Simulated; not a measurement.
# Settings and their price: random alloy of the monoclinic HfO2-TiO2 line, x = 0.1875 (96 atoms)

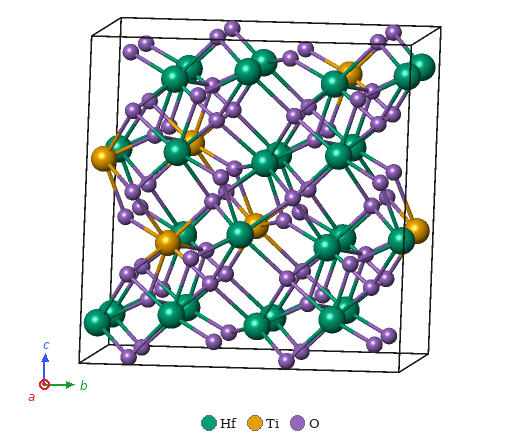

The cell (hafnium teal, titanium orange, oxygen purple).

The cell holds 96 atoms: 26 Hf, 6 Ti and 64 O. Cell: a = 10.183 Å, b = 10.282 Å, c = 10.540 Å, α = 90.0°, β = 99.6°, γ = 90.0°. It derives from HfO2 (monoclinic HfO2-TiO2) and TiO2, repeated 2×2×2. Monoclinic HfO2-TiO2: 96 atoms, 6 of 32 Hf sites given to Ti at random, cell and internal coordinates interpolated linearly between the end members (Vegard's rule); not relaxed, displaced by a Gaussian of 0.02 Å. Lattice constants are starting values near those of PBE.

Geometry: as built.

Reference run: Kohn-Sham DFT, PBE, PAW (set soft_2), plane waves, cutoff 420 eV, Γ point, fixed occupations.

- r.m.s. force component: 0.6201 eV/Å
- pressure: 4.216 GPa
- gap (highest filled to lowest empty level): 2.149 eV
- SCF cycles: 12
- time: 18 s on 4 threads of AMD EPYC 9B45 (Zen 5), shared host

Q: Estimate how much each variant changes the results, and its time and memory.
- functional HSE06
- functional r2SCAN (500 eV)
- functional LDA
- functional PBEsol

Each row is set against the plane-wave reference (Kohn-Sham DFT, PBE, PAW (set soft_2), plane waves; r.m.s. force component 0.620 eV/Å). Times are for 4 threads of AMD EPYC 9B45 (Zen 5), shared host. The reference's time includes grids, which some other runs skip.

```tsv
run	Δ force, r.m.s. (meV/Å)	share of r.m.s. force (%)	Δ pressure (GPa)	Δ gap (eV)	cycles	time	host memory (GiB)
reference	-	-	-	-	12	18 s	2.2
functional HSE06	102	16.4	-6.14	1.47	29	5 min	5.4
functional r2SCAN (500 eV)	37.7	6.08	-5.57	0.307	12	25 s	3.8
functional LDA	90.4	14.6	-13.6	-0.0661	13	13 s	2.1
functional PBEsol	48.0	7.74	-7.41	-0.0177	13	14 s	2.2
```

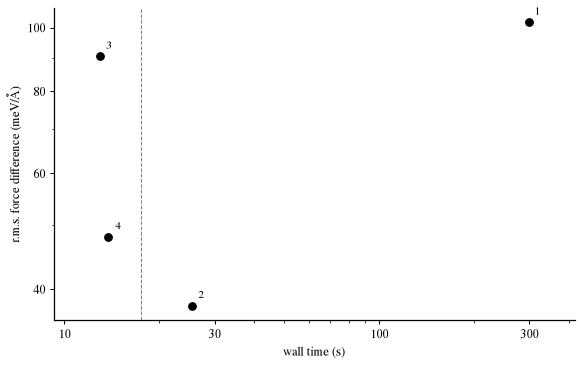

Force difference from the reference against wall time; the dashed line marks the reference's time. Points: 1 functional HSE06; 2 functional r2SCAN (500 eV); 3 functional LDA; 4 functional PBEsol.

Among the changes of functional, dispersion, potentials or spin set against this reference, functional HSE06 moves the forces most, by 102 meV/Å r.m.s. (16 %). The gap changes by +1.47 eV with HSE06. 

[Logs are printed without paths, hosts, clocks, repeated set-up lines and the standing remarks that a program may print on its own settings, such as how far it seeks lower states.]

[Hosts, paths, dates, database ids (printed as entryN), source tags and the programs' standing remarks are cut or masked in the printed files.]
